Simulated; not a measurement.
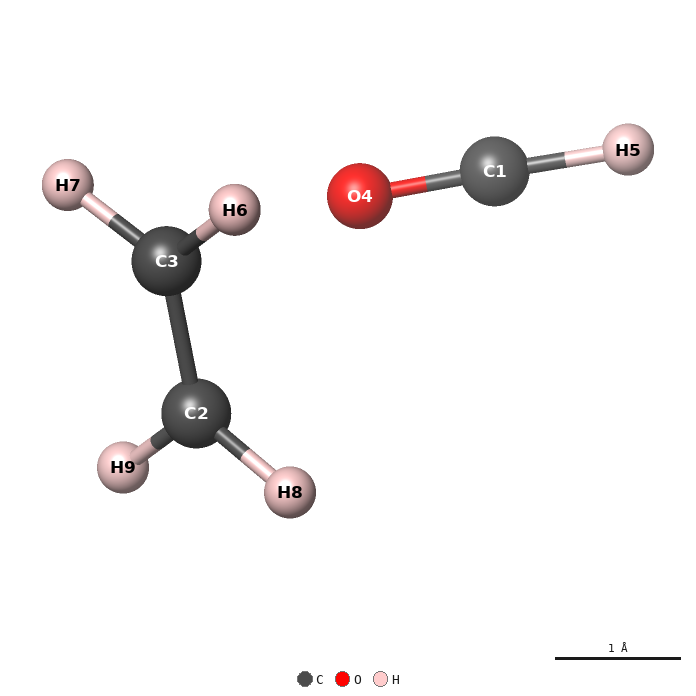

Atoms carry their numbers in the input. The species has charge +1 and is a spin singlet. The computed structure is the end point of a PBE0-D4/def2-TZVP optimisation. No frequency run is at hand to confirm it as a minimum.

Estimate the angles O4–C1–H5, C3–C2–H8, C3–C2–H9.

```csv
angle,degrees
O4–C1–H5,176.7
C3–C2–H8,121.6
C3–C2–H9,121.6
```

Run time: the PBE0-D4/def2-TZVP run behind this (9 atoms in its input) took 86 s on 2 threads of Arm Neoverse V2. The host was shared, so the time is rough. The program was a development build.
